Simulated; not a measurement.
# Simulated STM of Fe monolayer on Ta(100), started ferromagnetic

Wanted: filled- and empty-state images of Fe monolayer on Ta(100), started ferromagnetic.

Calculated with an electronic-structure code; plane-wave DFT, PBE, built-in PAW, in the first sound run; inputs show where later runs differ.

### 1. The starting structure

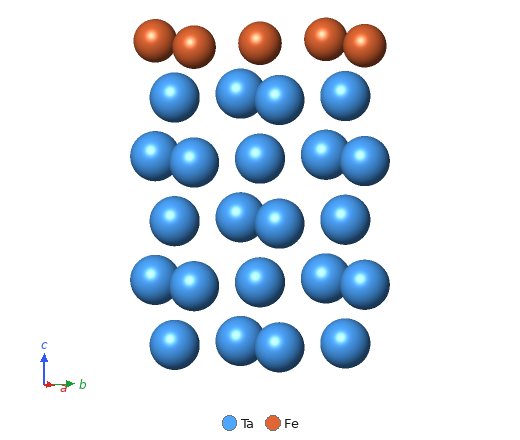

The starting structure, seen from the side, with the c axis up (tantalum blue, iron orange). Some periodic images of atoms are drawn too.

The cell holds 12 atoms: 10 Ta and 2 Fe. Cell: a = 4.681 Å, b = 4.681 Å, c = 25.053 Å, α = 90.0°, β = 90.0°, γ = 90.0°. Vacuum lies along c.

Coordinates:

```cif
data_structure
_symmetry_space_group_name_H-M 'P 1'
_symmetry_Int_Tables_number 1
_cell_length_a 4.6810
_cell_length_b 4.6810
_cell_length_c 25.0530
_cell_angle_alpha 90.000
_cell_angle_beta 90.000
_cell_angle_gamma 90.000
_cell_volume 548.97
loop_
_atom_site_label
_atom_site_type_symbol
_atom_site_fract_x
_atom_site_fract_y
_atom_site_fract_z
_atom_site_occupancy
Ta1 Ta 0.00000 0.50000 0.33928 1
Ta2 Ta 0.50000 0.00000 0.33928 1
Ta3 Ta 0.00000 0.00000 0.40534 1
Ta4 Ta 0.50000 0.50000 0.40534 1
Ta5 Ta 0.00000 0.50000 0.47140 1
Ta6 Ta 0.50000 0.00000 0.47140 1
Ta7 Ta 0.00000 0.00000 0.53746 1
Ta8 Ta 0.50000 0.50000 0.53746 1
Ta9 Ta 0.00000 0.50000 0.60352 1
Ta10 Ta 0.50000 0.00000 0.60352 1
Fe11 Fe 0.00000 0.00000 0.66072 1
Fe12 Fe 0.50000 0.50000 0.66072 1
```

### 2. Relaxation

The structure is relaxed first, because levels and dipoles at a surface follow the positions of the outer atoms.

File input.yaml:

```yaml
crystal:
  lattice:
    - [4.6810468915, 0.0, 0.0]
    - [0.0, 4.6810468915, 0.0]
    - [0.0, 0.0, 25.0530352941]
  atoms:
    - { symbol: Ta, position: [0.0, 0.5, 0.3392802469] }
    - { symbol: Ta, position: [0.5, 0.0, 0.3392802469] }
    - { symbol: Ta, position: [0.0, 0.0, 0.4053401067] }
    - { symbol: Ta, position: [0.5, 0.5, 0.4053401067] }
    - { symbol: Ta, position: [0.0, 0.5, 0.4713999666] }
    - { symbol: Ta, position: [0.5, 0.0, 0.4713999666] }
    - { symbol: Ta, position: [0.0, 0.0, 0.5374598264] }
    - { symbol: Ta, position: [0.5, 0.5, 0.5374598264] }
    - { symbol: Ta, position: [0.0, 0.5, 0.6035196862] }
    - { symbol: Ta, position: [0.5, 0.0, 0.6035196862] }
    - { symbol: Fe, position: [0.0, 0.0, 0.6607197531], spin: 3.0 }
    - { symbol: Fe, position: [0.5, 0.5, 0.6607197531], spin: 3.0 }
magnetization:
  spin_polarized: true
kpoints:
  mp_grid: { grid: [6, 6, 1] }
hamiltonian:
  xc: pbe
scf:
  occupations: { method: fermi_dirac, width: 0.1 }
  convergence: { dr2_threshold: 1.0e-08 }
efield:
  axis: 3
  dipole_correction: true
  ramp_position: 0.97
  ramp_width: 0.06
relax:
  f_tol: 0.015
  max_steps: 90
  constraints: [{ sites: [0, 1, 2, 3] }]
output:
  write_potential: true
  write_density: true
  volumetric_format: npy
```

Started as:

```bash
$ dft run input.yaml --threads 4 --pin off --max-ram 6144MiB --backend cpu --events-out ev --progress --plain --runs-dir out
```

Numbers of over 12 decimals in the logs are rounded to 6 here.

The program printed:

```text
Engine: dft, x86_64-unknown-linux-gnu
Pseudopotentials: kind: paw
Pseudopotential: Ta, paw, valence charge 13, recommended cutoff 420 eV (normal), Ta.paw
Pseudopotential: Fe, paw, valence charge 16, recommended cutoff 420 eV (normal), Fe.paw
Functional definition: PBE
  parameter kappa = 0.804
  parameter beta = 0.066725
  exchange = pbe_x(kappa = kappa, mu = beta*pi^2/3)
  correlation = pbe_c(beta = beta)
Crystal: 12 atoms, lattice volume = 548.967 Å³
Basis set: ecut = 420 eV, 10723 PW (Γ), exchange–correlation on 64×64×360 points (8 copies of the dense FFT grid, shifted against one another)
Bands: 101, of which v1, the nominal top of the filled ones, is band 81 counted from 1 (80 counted from 0)
Symmetry: 16 space group operations
k-points: 10 of 36
Non-local potential: Ta, projectors of the file, l = 0: 3, l = 1: 2, l = 2: 2, l = 3: 1
Non-local potential: Fe, projectors of the file, l = 0: 3, l = 1: 2, l = 2: 3, l = 3: 1
PAW form: soft (Blöchl's): semilocal exchange-correlation on the pseudo side does not see the compensation charge
PAW one-centre angular grid: Ta, 590 points (default); XC on 64 Gauss nodes
PAW one-centre angular grid: Fe, 590 points (default); XC on 64 Gauss nodes
Initial density: superposition of atomic densities (neutral atoms: chi_scale 0, normalization atom)
Starting moments: Σ|m| = 6 μB on 2 of 12 sites
Initial wavefunctions: pseudopotential atomic-orbital guess
Functional: x = pbe(κ = 0.804, μ = 0.219515), c = pbe(β = 0.066725)
SCF iter   1: F=—  HF=-108285.136094 eV  |F-HF|=—  |Δ(HF+E_count)|=         —  Δρ=2.47e-2 (↑2.10e-2 ↓2.47e-2)  dr2=1.33e2  dr2_m=2.04e-1  M=5.269 μB ∫|m|=6.915 μB  β_m=1.00  ethr=3.10e-3  p=-0.000 e·Å  D=-9.07e-7 V/Å  ΔV_dip=0.00 eV  dr2_dipole=2.37e0  V_vac-E_F(+/−)=7.27/7.27 eV  ⟨swp⟩=9.8  Hψ=9682  notcnv=0
Mixer restart at iter 1: flushing history
efield: sawtooth ramp at fractional position 0.9700 (set: `efield.ramp_position`, or a place that a band, a saddle search or an elastic batch's reference lends), width 0.0600; the density the first Hamiltonian is built on has a dipole p = -0.000 e·Å; the dipole correction subtracts the counter field D = -9.07e-7 V/Å, which shifts the + side's vacuum level by +0.00 eV against the − side's; the planar-averaged density in the ramp window peaks in size at 8.9e-6 e/Å³
preconditioner: auto → LDOS  [metal: Δε(μ)=0.047 eV  Ē_g=4.346 eV  σ=0.100 eV  W_gap=0.12  n_scr=112 (ndim 8)  ℏωp=12.9 eV  f_vac=0.528  D(μ)=9.06/eV (n_scr^D=48)]
spin=Collinear: LDOS preconditioning applied to the charge; magnetization (m = ρ↑ − ρ↓) channel mixes plain (no charge-response kernel on spin).
SCF iter   2: F=—  HF=-108277.701526 eV  |F-HF|=—  |Δ(HF+E_count)|=    7.43e0  Δρ=1.31e-2 (↑1.29e-2 ↓1.31e-2)  dr2=2.35e1  dr2_m=1.30e-2  M=4.922 μB ∫|m|=7.300 μB  β_m=0.35  ethr=3.10e-3  p=-0.311 e·Å  D=-1.02e-1 V/Å  ΔV_dip=2.56 eV  dr2_dipole=5.83e0  V_vac-E_F(+/−)=6.35/3.79 eV  ⟨swp⟩=6.0  Hψ=5228  notcnv=0  defer=16
density mixer auto → msr1: a metal under ldos (density of states about μ 2.08 of a free-electron gas's, 112 screened modes)
SCF iter   3: F=—  HF=-108276.796725 eV  |F-HF|=—  |Δ(HF+E_count)|=   9.05e-1  Δρ=9.05e-3 (↑9.05e-3 ↓8.19e-3)  dr2=9.39e0  dr2_m=1.62e-2  M=4.856 μB ∫|m|=7.339 μB  β_m=0.61  ethr=3.10e-3  p=-0.234 e·Å  D=-7.72e-2 V/Å  ΔV_dip=1.93 eV  dr2_dipole=4.01e0  V_vac-E_F(+/−)=5.52/3.58 eV  ⟨swp⟩=2.5  Hψ=2617  notcnv=0  defer=16
SCF iter   4: F=—  HF=-108276.531305 eV  |F-HF|=—  |Δ(HF+E_count)|=   2.65e-1  Δρ=3.66e-3 (↑3.66e-3 ↓3.14e-3)  dr2=1.51e0  dr2_m=1.47e-2  M=4.787 μB ∫|m|=7.218 μB  β_m=0.59  ethr=3.10e-3  p=-0.055 e·Å  D=-1.83e-2 V/Å  ΔV_dip=0.46 eV  dr2_dipole=4.02e-2  V_vac-E_F(+/−)=4.55/4.09 eV  ⟨swp⟩=3.8  Hψ=2552  notcnv=0  defer=9
SCF iter   5: F=—  HF=-108276.484419 eV  |F-HF|=—  |Δ(HF+E_count)|=   4.69e-2  Δρ=2.28e-3 (↑2.28e-3 ↓1.69e-3)  dr2=1.47e-2  dr2_m=1.72e-2  M=4.699 μB ∫|m|=7.168 μB  β_m=0.79  ethr=9.30e-4  p=-0.016 e·Å  D=-5.12e-3 V/Å  ΔV_dip=0.13 eV  dr2_dipole=1.78e-3  V_vac-E_F(+/−)=4.07/3.94 eV  ⟨swp⟩=5.0  Hψ=2976  notcnv=0  defer=5
SCF iter   6: F=—  HF=-108276.504598 eV  |F-HF|=—  |Δ(HF+E_count)|=         —  Δρ=2.60e-3 (↑1.10e-3 ↓2.60e-3)  dr2=1.42e-2  dr2_m=1.65e-2  M=4.555 μB ∫|m|=6.996 μB  β_m=0.79  ethr=9.06e-6  p=-0.011 e·Å  D=-3.58e-3 V/Å  ΔV_dip=0.09 eV  dr2_dipole=1.99e-5  V_vac-E_F(+/−)=4.06/3.97 eV  ⟨swp⟩=3.4  Hψ=4607  notcnv=0  defer=4
SCF iter   7: F=—  HF=-108276.507571 eV  |F-HF|=—  |Δ(HF+E_count)|=   2.97e-3  Δρ=4.42e-4 (↑3.97e-4 ↓4.42e-4)  dr2=1.74e-2  dr2_m=1.67e-4  M=4.542 μB ∫|m|=6.968 μB  β_m=0.74  ethr=8.77e-6  p=-0.008 e·Å  D=-2.54e-3 V/Å  ΔV_dip=0.06 eV  dr2_dipole=1.53e-3  V_vac-E_F(+/−)=4.07/4.01 eV  ⟨swp⟩=3.3  Hψ=3563  notcnv=0  defer=5
SCF iter   8: F=—  HF=-108276.506868 eV  |F-HF|=—  |Δ(HF+E_count)|=   7.03e-4  Δρ=1.80e-4 (↑1.80e-4 ↓1.56e-4)  dr2=4.94e-3  dr2_m=3.43e-5  M=4.527 μB ∫|m|=6.944 μB  β_m=0.80  ethr=8.77e-6  p=-0.002 e·Å  D=-6.20e-4 V/Å  ΔV_dip=0.02 eV  dr2_dipole=1.49e-5  V_vac-E_F(+/−)=4.03/4.02 eV  ⟨swp⟩=2.8  Hψ=2546  notcnv=0  defer=2
SCF iter   9: F=—  HF=-108276.506712 eV  |F-HF|=—  |Δ(HF+E_count)|=   1.56e-4  Δρ=1.19e-4 (↑1.19e-4 ↓7.42e-5)  dr2=3.81e-4  dr2_m=7.05e-6  M=4.522 μB ∫|m|=6.937 μB  β_m=0.73  ethr=3.05e-6  p=-0.001 e·Å  D=-3.20e-4 V/Å  ΔV_dip=0.01 eV  dr2_dipole=9.90e-5  V_vac-E_F(+/−)=4.00/4.00 eV  ⟨swp⟩=2.0  Hψ=2549  notcnv=0  defer=2
SCF iter  10: F=—  HF=-108276.506714 eV  |F-HF|=—  |Δ(HF+E_count)|=   2.59e-6  Δρ=7.70e-5 (↑2.32e-5 ↓7.70e-5)  dr2=6.19e-5  dr2_m=6.71e-6  M=4.517 μB ∫|m|=6.931 μB  β_m=0.69  ethr=2.35e-7  p=-0.002 e·Å  D=-5.90e-4 V/Å  ΔV_dip=0.01 eV  dr2_dipole=2.09e-7  V_vac-E_F(+/−)=4.00/3.98 eV  ⟨swp⟩=2.5  Hψ=2916  notcnv=0  defer=2
SCF iter  11: F=—  HF=-108276.506714 eV  |F-HF|=—  |Δ(HF+E_count)|=   3.43e-7  Δρ=2.12e-5 (↑2.12e-5 ↓1.79e-5)  dr2=3.27e-6  dr2_m=1.17e-6  M=4.517 μB ∫|m|=6.930 μB  β_m=0.74  ethr=3.82e-8  p=-0.002 e·Å  D=-5.53e-4 V/Å  ΔV_dip=0.01 eV  dr2_dipole=4.31e-8  V_vac-E_F(+/−)=4.00/3.99 eV  ⟨swp⟩=2.5  Hψ=2714  notcnv=0  defer=2
SCF iter  12: F=—  HF=-108276.506716 eV  |F-HF|=—  |Δ(HF+E_count)|=   1.53e-6  Δρ=6.82e-6 (↑3.95e-6 ↓6.82e-6)  dr2=2.64e-6  dr2_m=9.47e-8  M=4.516 μB ∫|m|=6.929 μB  β_m=0.81  ethr=2.02e-9  p=-0.002 e·Å  D=-5.51e-4 V/Å  ΔV_dip=0.01 eV  dr2_dipole=9.09e-7  V_vac-E_F(+/−)=4.00/3.99 eV  ⟨swp⟩=3.2  Hψ=4061  notcnv=0  defer=2
[...]
spin=Collinear: LDOS preconditioning applied to the charge; magnetization (m = ρ↑ − ρ↓) channel mixes plain (no charge-response kernel on spin).
SCF iter   2: F=—  HF=-108276.833354 eV  |F-HF|=—  |Δ(HF+E_count)|=   4.09e-4  Δρ=9.99e-5 (↑9.99e-5 ↓7.39e-5)  dr2=5.70e-4  dr2_m=7.99e-6  M=3.820 μB ∫|m|=5.808 μB  β_m=0.33  ethr=8.57e-7  p=-0.030 e·Å  D=-9.91e-3 V/Å  ΔV_dip=0.25 eV  dr2_dipole=1.58e-5  V_vac-E_F(+/−)=4.22/3.97 eV  ⟨swp⟩=2.0  Hψ=2643  notcnv=0  defer=3
density mixer auto → msr1: a metal under ldos (density of states about μ 2.29 of a free-electron gas's, 112 screened modes)
SCF iter   3: F=—  HF=-108276.833308 eV  |F-HF|=—  |Δ(HF+E_count)|=   4.64e-5  Δρ=7.84e-5 (↑7.83e-5 ↓7.84e-5)  dr2=1.55e-4  dr2_m=2.18e-5  M=3.821 μB ∫|m|=5.811 μB  β_m=0.66  ethr=3.52e-7  p=-0.030 e·Å  D=-9.91e-3 V/Å  ΔV_dip=0.25 eV  dr2_dipole=5.09e-6  V_vac-E_F(+/−)=4.22/3.97 eV  ⟨swp⟩=1.8  Hψ=2365  notcnv=0  defer=3
SCF iter   4: F=—  HF=-108276.833322 eV  |F-HF|=—  |Δ(HF+E_count)|=   1.48e-5  Δρ=2.18e-5 (↑1.54e-5 ↓2.18e-5)  dr2=1.24e-6  dr2_m=1.63e-6  M=3.823 μB ∫|m|=5.814 μB  β_m=0.79  ethr=9.54e-8  p=-0.030 e·Å  D=-9.84e-3 V/Å  ΔV_dip=0.25 eV  dr2_dipole=2.73e-7  V_vac-E_F(+/−)=4.22/3.98 eV  ⟨swp⟩=1.9  Hψ=2580  notcnv=0  defer=3
SCF iter   5: F=—  HF=-108276.833324 eV  |F-HF|=—  |Δ(HF+E_count)|=   1.51e-6  Δρ=1.50e-5 (↑1.50e-5 ↓7.71e-6)  dr2=5.04e-7  dr2_m=6.14e-7  M=3.823 μB ∫|m|=5.815 μB  β_m=0.89  ethr=7.65e-10  p=-0.030 e·Å  D=-9.83e-3 V/Å  ΔV_dip=0.25 eV  dr2_dipole=1.67e-7  V_vac-E_F(+/−)=4.22/3.97 eV  ⟨swp⟩=3.0  Hψ=4271  notcnv=0  defer=3
SCF iter   6: F=—  HF=-108276.833324 eV  |F-HF|=—  |Δ(HF+E_count)|=   1.04e-7  Δρ=4.47e-6 (↑4.47e-6 ↓3.17e-6)  dr2=7.85e-7  dr2_m=4.59e-9  M=3.824 μB ∫|m|=5.816 μB  β_m=0.74  ethr=3.11e-10  p=-0.030 e·Å  D=-9.81e-3 V/Å  ΔV_dip=0.25 eV  dr2_dipole=2.52e-7  V_vac-E_F(+/−)=4.22/3.97 eV  ⟨swp⟩=2.1  Hψ=3772  notcnv=0  defer=3
SCF iter   7: F=—  HF=-108276.833324 eV  |F-HF|=—  |Δ(HF+E_count)|=   4.33e-8  Δρ=1.53e-6 (↑1.46e-6 ↓1.53e-6)  dr2=2.00e-8  dr2_m=1.05e-8  M=3.824 μB ∫|m|=5.816 μB  β_m=0.85  ethr=3.11e-10  p=-0.030 e·Å  D=-9.81e-3 V/Å  ΔV_dip=0.25 eV  dr2_dipole=1.01e-8  V_vac-E_F(+/−)=4.22/3.97 eV  ⟨swp⟩=2.0  Hψ=3456  notcnv=0  defer=3
SCF iter   8: F=—  HF=-108276.833324 eV  |F-HF|=—  |Δ(HF+E_count)|=   9.95e-9  Δρ=5.87e-7 (↑3.49e-7 ↓5.87e-7)  dr2=1.17e-8  dr2_m=7.86e-10  M=3.824 μB ∫|m|=5.816 μB  β_m=0.86  ethr=1.23e-11  p=-0.030 e·Å  D=-9.81e-3 V/Å  ΔV_dip=0.25 eV  dr2_dipole=5.20e-9  V_vac-E_F(+/−)=4.22/3.97 eV  ⟨swp⟩=2.7  Hψ=3505  notcnv=0  defer=3
SCF iter   9: F=-108276.833324 eV  HF=-108276.833324 eV  |F-HF|=8.29e-10  |Δ(HF+E_count)|=   5.92e-9  Δρ=2.83e-7 (↑2.83e-7 ↓2.35e-7)  dr2=1.38e-9  dr2_m=2.78e-10  M=3.824 μB ∫|m|=5.816 μB  ethr=6.17e-12  p=-0.030 e·Å  D=-9.81e-3 V/Å  ΔV_dip=0.25 eV  dr2_dipole=5.26e-10  V_vac-E_F(+/−)=4.22/3.97 eV  ⟨swp⟩=7.8  Hψ=12410  notcnv=0
SCF 5 converged in 9 iterations: F = -108276.833324 eV  dr2 = 1.38e-9
relax step   5: F+E_penalty+E_count = -108276.83332395 eV  Δ(F+E_penalty+E_count) = -1.438e-4 eV  max|allowed force component| = 1.627e-3 eV/Å  Δτ_max = 0.0053 Å  (9 SCF iters, accepted)
NSCF: frozen V_eff on 10 k-points
the band table was solved once a step of the walk had ended and its energy, with any forces and stress, was formed, with the checks that follow a solve (9434 applications of the Hamiltonian). They found nothing against the state; the energy, forces and stress were not computed again (output.eigenvalues in the input reference)
WARN: The output density's exchange-correlation potential varies sharply where the density is thin. Do not read a vacuum level from v_tot or v_xc, or from such a field of the output density. On a cell that repeats whose density bears no net charge and no dipole along the vacuum's axis use v_es (v_loc + v_h of the components); under efield.dipole_correction with no amplitude use v_es + v_field, which holds any externa [...]
SCF converged after 9 iterations
Magnetization: 3.8240 μB (82.9120 up, 79.0880 down)
Absolute magnetization: 5.8205 μB (∫|ρ↑−ρ↓|, with the PAW one-centre terms)
Spin contamination: 1.0475 ħ² per cell (⟨S²⟩ above its minimum at these occupations)
Per-site moments (μB) at R_I (Å): [(0.00869706, 1.182449), (0.00869706, 1.182449), (-0.00846769, 1.174856), (-0.00846769, 1.174856), (0.00768953, 1.174856), (0.00768953, 1.174856), (0.075735, 1.182975), (0.075735, 1.182975), (-0.227607, 1.078062), (-0.227607, 1.078062), (2.136691, 1.078062), (2.136691, 1.078062)]
Free energy (F): -108276.833324 eV
Harris-Foulkes:  -108276.833324 eV  (|F-HF|=8.29e-10)
Internal energy: -108276.340368 eV  (E = F + TS)
E sigma→0 (E₀):  -108276.586846 eV
Entropy (-TS):   -0.492956 eV (-41.080 meV/atom)
Fermi energy:    4.548452 eV
Dipole field:    D = -0.009830 V/Å  (p = -0.029821 e·Å, saw-weighted, corrected)
Work function:   Φ+ = 4.2210 eV   Φ− = 3.9747 eV
Levels:          The Fermi level and band energies are counted from a zero that moves with the ramp; work functions are not
--- Per-component energies (eV) ---
  E_band       = -3782.693244
  E_kinetic    = 4340.138369
  E_local      = -181424.075950  (includes V_loc(G=0)·N_el)
  E_nonlocal   = 590.014733
  E_hartree    = 88385.942428
  E_xc         = -2406.873249
  E_vxc        = -2325.763249  (∫ρ·V_xc dr)
  E_paw        = -86702.501918  (= ΣΔE_a)
  E_vpaw       = -1735.182082  (= ΣTr[D̂ρ^β])
  E_aug_tail   = 0.003153  (compensation charges beyond the density's cutoff)
  E_efield     = 0.000147  (sawtooth field / dipole correction)
  E_vefield    = 0.285628  (∫n·V_field dr)
  E_ewald      = 68941.011920
  E_smearing   = -0.492956  (= −TS)
  E_closure    = 0.000000  (closes the sum)
  Σ components = -108276.833324   (vs F -108276.833324, Δ=0.00e0)
--- Forces (eV/Å), atoms counted from 1 ---
  atom   1  Ta    -0.00000000     0.00000000     1.18941122
  atom   2  Ta    -0.00000000    -0.00000000     1.18941122
  atom   3  Ta    -0.00000000     0.00000000    -1.18945140
  atom   4  Ta    -0.00000000     0.00000000    -1.18945140
  atom   5  Ta     0.00000000    -0.00000000    -0.00049297
  atom   6  Ta     0.00000000     0.00000000    -0.00049297
  atom   7  Ta    -0.00000000     0.00000000    -0.00115197
  atom   8  Ta    -0.00000000    -0.00000000    -0.00115197
  atom   9  Ta     0.00000000    -0.00000000     0.00006582
  atom  10  Ta     0.00000000    -0.00000000     0.00006582
  atom  11  Fe    -0.00000000     0.00000000     0.00162748
  atom  12  Fe    -0.00000000     0.00000000     0.00162748
  max |Σ_I F_I| component: 1.64e-5 eV/Å
--- Band table (eV; the first three rows and the last of 20) ---
  k-point 0 ↑: bands = [... 77 lower, 3.8601, 4.4194, 4.4194, 4.4419, 5.0151, 5.0151, 5.0514, 5.0514, ... 16 higher]
  k-point 1 ↑: bands = [... 77 lower, 3.7219, 3.9158, 4.2782, 4.2786, 4.6305, 4.7074, 4.9342, 5.0374, ... 16 higher]
  k-point 2 ↑: bands = [... 77 lower, 3.5952, 3.6398, 3.7862, 3.9913, 4.0571, 4.2199, 4.5367, 4.5671, ... 16 higher]
  k-point 9 ↓: bands = [... 77 lower, 4.6798, 4.7467, 4.7467, 4.8412, 4.8412, 5.0524, 5.0524, 5.5455, ... 16 higher]
--- Relaxed structure (5 steps of the walk, 5 accepted, 0 SCFs on fresh bases) ---
  F+E_penalty+E_count = -108276.83332395 eV   max|allowed force component| = 1.627e-3 eV/Å
  atoms:
    - { symbol: Ta, position: [0.0, 0.5, 0.339280] }
    - { symbol: Ta, position: [0.5, 0.0, 0.339280] }
    - { symbol: Ta, position: [0.0, 0.0, 0.405340] }
    - { symbol: Ta, position: [0.5, 0.5, 0.405340] }
    - { symbol: Ta, position: [0, 0.5, 0.470119] }
    - { symbol: Ta, position: [0.5, 0, 0.470119] }
    - { symbol: Ta, position: [0, 0, 0.537417] }
    - { symbol: Ta, position: [0.5, 0.5, 0.537417] }
    - { symbol: Ta, position: [0, 0.5, 0.605471] }
    - { symbol: Ta, position: [0.5, 0, 0.605471] }
    - { symbol: Fe, position: [0, 0, 0.651887] }
    - { symbol: Fe, position: [0.5, 0.5, 0.651887] }
```

Wall time 2.9 min (4 threads of Intel Xeon Platinum 8259CL at 2.50GHz (Skylake/Cascade Lake), shared host); peak memory 1.8 GiB; 11 min of CPU time.

Relaxation path:

| step | energy less that of the first step (eV) | largest force component (eV/Å) |
| --- | --- | --- |
| 1 | 0.0000 | 1.1192 |
| 2 | -0.2286 | 0.6228 |
| 3 | -0.3140 | 0.1648 |
| 4 | -0.3265 | 0.0240 |
| 5 | -0.3266 | 0.0016 |

Forces are held to the 16 operations that the run works with; a distortion that breaks them can't arise in this run.

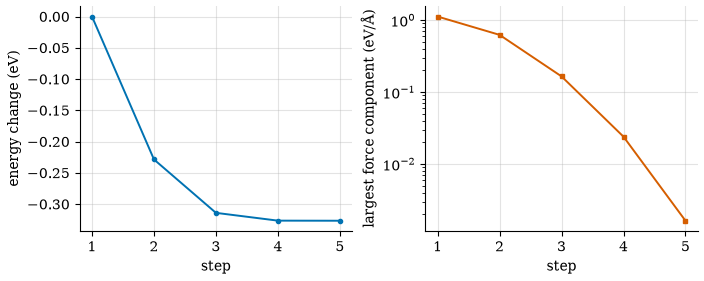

Energy and largest force along the relaxation.

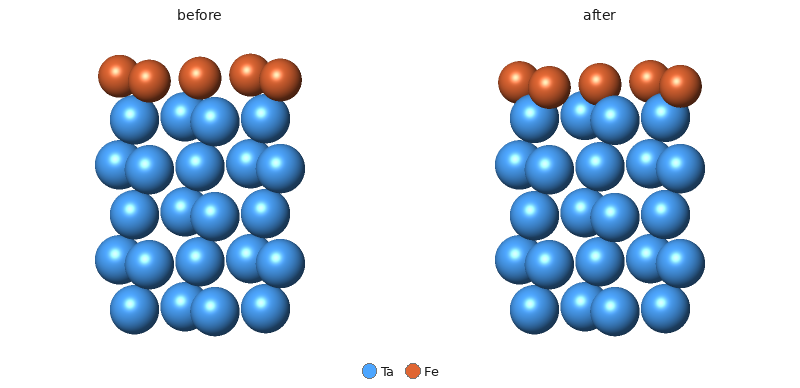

The structure before and after the relaxation, drawn at the same scale.

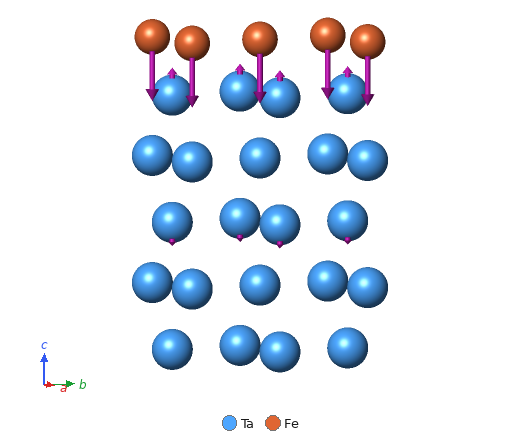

Displacements in the relaxation, exaggerated; the longest in the cell stands for 0.22 Å. Some periodic images of atoms are drawn too.

The atoms that moved most (Å):

| atom | dx | dy | dz | length |
| --- | --- | --- | --- | --- |
| Fe11 | 0.000 | 0.000 | -0.221 | 0.221 |
| Fe12 | 0.000 | 0.000 | -0.221 | 0.221 |
| Ta9 | 0.000 | 0.000 | 0.049 | 0.049 |
| Ta10 | 0.000 | 0.000 | 0.049 | 0.049 |
| Ta6 | 0.000 | 0.000 | -0.032 | 0.032 |
| Ta5 | 0.000 | 0.000 | -0.032 | 0.032 |

This step gave:

| Property | Result |
| --- | --- |
| energy at zero smearing | -108276.5868 eV |
| total moment | 3.824 μB |
| work function, upper face | 4.221 eV |
| work function, lower face | 3.975 eV |
| dipole along the normal | -0.02982 e·Å |
| step between the vacuum levels | 0.2463 eV |

(Continued in part 2 of 3.)

[Logs are printed without paths, hosts, clocks, repeated set-up lines and the standing remarks that a program may print on its own settings, such as how far it seeks lower states.]

[Hosts, paths, dates, database ids (printed as entryN), source tags and the programs' standing remarks are cut or masked in the printed files.]
